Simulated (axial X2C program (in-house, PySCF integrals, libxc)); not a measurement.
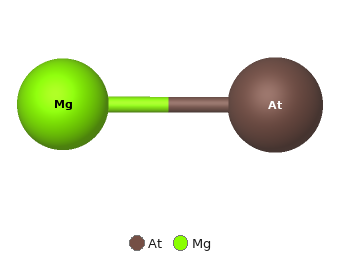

Figure 1. The molecule at the reference distance of 2.717 Å.

## AtMg: relativistic diatomic calculation

AtMg, single determinant with M_S = 1/2 and |Λ| = 0. Computed at this level: PBE0, spin-free X2C-1e, At dyall-cv3z, Mg dyall-cv3z (cores contracted) (axial X2C program (in-house, PySCF integrals, libxc)).

## Input file
```
{"zs": [85, 12], "q": 0, "bas": ["dyall-cv3z", "dyall-cv3z"], "levels": ["PBE0", "HF", "BHandHLYP"], "cc": true, "r0": 2.86, "thr": -1.0, "nmax": 90, "npts": 10, "nst": 2, "ntry": 6}
```

The line is the task of a batch: nuclear charges, charge, bases, the levels to run, a first guess of the distance and further settings. This report covers PBE0 without spin-orbit coupling. The log is that of the reference distance 2.717 Å, started from orbitals converged before.

The run was one of a batch that the task file lists, launched with:
```bash
python <driver script> task.json out
```

## Log
```
spin-free X2C-1e  PBE0
basis functions 232  fitting functions 1127  grid points 5082
iter        total energy     max residual
   1     -23074.017956555     5.80e-05
   2     -23074.017956607     2.10e-05
   3     -23074.017956614     9.35e-06
converged
one-electron -31900.02934240  Coulomb 9064.78629612  exact exchange -107.70972321  xc functional -329.72575214  nuclear repulsion 198.66056501
```

## The points of the curve

| R (Å) | E (hartree) | dipole (D; origin at the first atom, positive when the second is positive) | highest filled (eV) | lowest empty (eV) |
| --- | --- | --- | --- | --- |
| 2.364 | −23074.001778 | 1.73 | −5.25 | −2.51 |
| 2.473 | −23074.012146 | 2.18 | −5.37 | −2.66 |
| 2.554 | −23074.016264 | 2.53 | −5.47 | −2.77 |
| 2.635 | −23074.017992 | 2.89 | −5.56 | −2.89 |
| 2.717 | −23074.017957 | 3.25 | −5.65 | −3.01 |
| 2.812 | −23074.016260 | 3.67 | −5.76 | −3.15 |
| 2.907 | −23074.013249 | 4.09 | −5.85 | −3.28 |
| 3.030 | −23074.008195 | 4.60 | −5.96 | −3.45 |
| 3.179 | −23074.000957 | 5.17 | −6.08 | −3.65 |

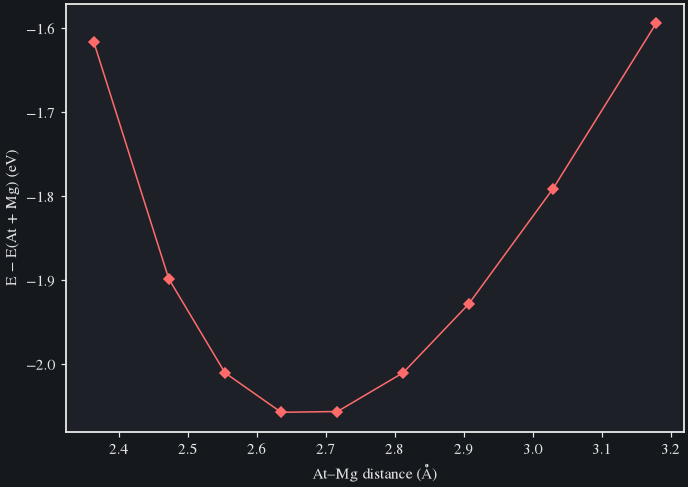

Figure 2. Energy at 9 bond lengths, for one set of occupations held fixed; the line joins the points. A polynomial of degree 6 through 9 points gives rₑ = 2.673 Å, ωₑ = 283.8 cm⁻¹, ωₑxₑ = 1.0 cm⁻¹ and Bₑ = 0.1096 cm⁻¹. The minimum lies 2.06 eV below At + Mg, each computed as one determinant at the same level.

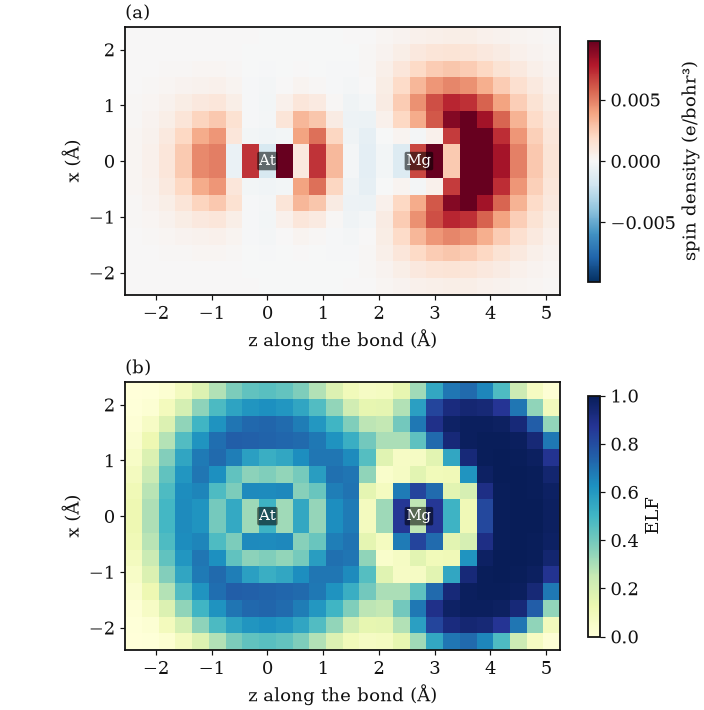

Figure 3. (a) spin density; (b) electron localisation function, in a plane that holds the axis, at 2.72 Å, on points 0.3 Å apart (one half computed, the other mirrored); the structure near the nuclei is finer than these points.

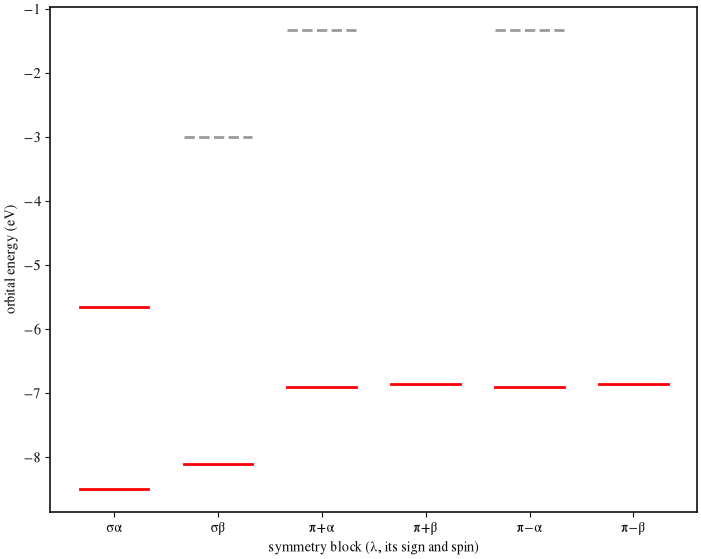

Figure 4. Orbital energies near the frontier at 2.72 Å, filled (solid) and empty (dashed); a label such as π−α means λ = −1 and α spin. The highest filled orbital (σα; 53 % Mg s, 28 % Mg p) lies at −5.65 eV, the lowest empty one (σβ; 67 % Mg s, 16 % Mg p) at −3.01 eV.

## Summary

- outcome: converged
- bond length rₑ: 2.673 Å
- ωₑ: 283.8 cm⁻¹
- energy at the minimum: −23074.01817 hartree
- depth below the fragments: 2.06 eV
- largest ⟨S²⟩ along the curve: 0.76
- hardware: 1 thread of INTEL XEON PLATINUM @ 2.10GHz (Emerald Rapids), 24 GiB of memory available, shared host
- wall time: 12 s
- peak memory: 0.67 GiB

## Remarks

Caveats: 9 of the 10 points asked for were kept.
